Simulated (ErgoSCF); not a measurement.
**C8H18 (3-methylheptane) at UB3P86/STO-2G**

Aim: the energy change on altering one bond length of C8H18 (3-methylheptane) at UB3P86/STO-2G, from 2 runs. 

The results are computed with ErgoSCF 3.8.

6 further runs of the same task are left out: 1 that didn't finish, 5 set aside as unsound or not needed.

### 1 The system as given

C8H18 has 26 atoms, charge 0, and is taken as a singlet. SMILES: `CCCCC(C)CC`. Geometry: relaxed at PBE0-D4/def2-TZVP. This is one conformer, not always the lowest.

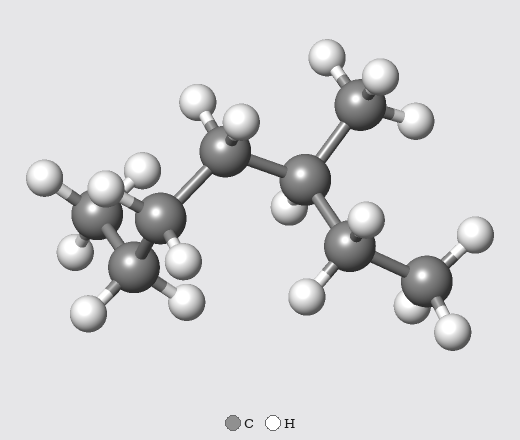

Viewed from a chosen angle; carbon grey, hydrogen white.

### 2 The energy at UB3P86/STO-2G

Input file ergo.in:

```
# C8H18, B3P86-G
set_nthreads(1)
molecule_inline Angstrom
C     -1.285000    -1.675100    -2.108800
C     -0.073600    -1.907800    -1.221000
C     -0.369200    -1.794800     0.270200
C     -0.927500    -0.448300     0.719400
C     -0.093200     0.781900     0.364600
C     -0.830700     2.040100     0.801300
C      1.310500     0.707000     0.960300
C      2.226700     1.852600     0.562900
H     -1.040100    -1.832100    -3.161700
H     -1.669800    -0.656900    -2.011100
H     -2.098700    -2.359700    -1.851200
H      0.332700    -2.905000    -1.419400
H      0.720100    -1.204100    -1.495700
H      0.542200    -2.024800     0.831300
H     -1.090600    -2.572800     0.546700
H     -1.930300    -0.315400     0.298500
H     -1.066100    -0.471200     1.807700
H      0.013400     0.821200    -0.728400
H     -1.839600     2.065500     0.381300
H     -0.319200     2.950400     0.483100
H     -0.925700     2.073000     1.891800
H      1.777700    -0.234400     0.655500
H      1.226000     0.662200     2.053900
H      1.875600     2.812200     0.948000
H      3.237700     1.697900     0.946600
H      2.296400     1.938500    -0.525800
EOF
scf.force_unrestricted = 1
scf.max_number_of_iterations = 100
XC.type = "GC2"
scf.starting_guess_disturbance = 0.05
tmpdir = "."
charge = 0
scf.output_mulliken_pop = 1
basis = "STO-2G"
run "B3P86-G"
```

The run is started by

```
$ ergo ergo.in
```

Output:

```text
[...]
INDF Weighted mixed functional:
[...]
INSC Energy   1 =       -238.22481661348
[...]
INDE PURIFICATION CONVERGED after 21 iterations
[...]
INDE PURIFICATION CONVERGED after 21 iterations
[...]
INDE PURIFICATION CONVERGED after 18 iterations
[...]
INDE E(LUMO) - E(HOMO) <=          0.71225301669 =         19.38139203471 eV
[...]
INSC Energy  12 =       -304.20373333041  ( diff     -0.000000000010004 )
[...]
RESC CONVERGED after  12 iterations.
RESC FINAL ENERGY:       -304.20373333041
RESC FINAL <S2> =          0.00000000000
[...]
INSC SCF: dipole_moment_x [atomic units] =       0.00231166
INSC SCF: dipole_moment_y [atomic units] =      -0.02875879
INSC SCF: dipole_moment_z [atomic units] =       0.00150803
[...]
```

Run time: 19 s. Hardware: 1 thread of Arm Neoverse V1, shared host; peak memory 0.26 GiB.

### 3 The distorted shape

Input file input.ego:

```
set_nthreads(1)
scf.output_mulliken_pop = 1
tmpdir = "."
scf.max_number_of_iterations = 100
scf.starting_guess_disturbance = 0.05
basis = "STO-2G"
XC.type = "GC2"
scf.force_unrestricted = 1
molecule_inline Angstrom
C     -1.260507    -1.690802    -2.214102
C     -0.049107    -1.923502    -1.326302
C     -0.344707    -1.810502     0.164898
C     -0.903007    -0.464002     0.614098
C     -0.068707     0.766198     0.259298
C     -0.806207     2.024398     0.695998
C      1.334993     0.691298     0.854998
C      2.251193     1.836898     0.457598
H     -1.040100    -1.832100    -3.161700
H     -1.645307    -0.672602    -2.116402
H     -2.074207    -2.375402    -1.956502
H      0.357193    -2.920702    -1.524702
H      0.744593    -1.219802    -1.601002
H      0.566693    -2.040502     0.725998
H     -1.066107    -2.588502     0.441398
H     -1.905807    -0.331102     0.193198
H     -1.041607    -0.486902     1.702398
H      0.037893     0.805498    -0.833702
H     -1.815107     2.049798     0.275998
H     -0.294707     2.934698     0.377798
H     -0.901207     2.057298     1.786498
H      1.802193    -0.250102     0.550198
H      1.250493     0.646498     1.948598
H      1.900093     2.796498     0.842698
H      3.262193     1.682198     0.841298
H      2.320893     1.922798    -0.631102
EOF
run "B3P86-G"
```

The run is started by

```
$ ergo input.ego
```

Output:

```text
[...]
INDF Weighted mixed functional:
[...]
INSC Energy   1 =       -238.29400778748
[...]
INDE PURIFICATION CONVERGED after 21 iterations
[...]
INDE PURIFICATION CONVERGED after 21 iterations
[...]
INDE PURIFICATION CONVERGED after 18 iterations
[...]
INDE E(LUMO) - E(HOMO) <=          0.71776853444 =         19.53147691932 eV
[...]
INSC Energy  12 =       -304.18924230016  ( diff     -0.000000000009891 )
[...]
RESC CONVERGED after  12 iterations.
RESC FINAL ENERGY:       -304.18924230016
RESC FINAL <S2> =          0.00000000000
[...]
INSC SCF: dipole_moment_x [atomic units] =      -0.00070630
INSC SCF: dipole_moment_y [atomic units] =      -0.02815857
INSC SCF: dipole_moment_z [atomic units] =       0.00533632
[...]
```

Run time: 19 s. Hardware: 1 thread of Arm Neoverse V1, shared host; peak memory 0.26 GiB.

### 4 Summary of results

Level: UB3P86/STO-2G.

| quantity | value |
| --- | --- |
| first shape: total energy | -304.20373 Eh |
| first shape: dipole moment | 0.07 D |
| distorted shape: total energy | -304.18924 Eh |
| distorted shape: dipole moment | 0.07 D |
| energy change with the C1–H9 bond shortened from 1.092 to 0.983 Å | 0.394 eV |

In words: With the C1–H9 bond shortened from 1.092 to 0.983 Å the energy rises by 0.39 eV (9.1 kcal/mol). The first shape isn't relaxed at this level, so the change isn't measured from a minimum. The minimal basis adds a large error of its own. Mulliken charges (distorted shape) run from -0.20 on C1 to +0.07 on H9.
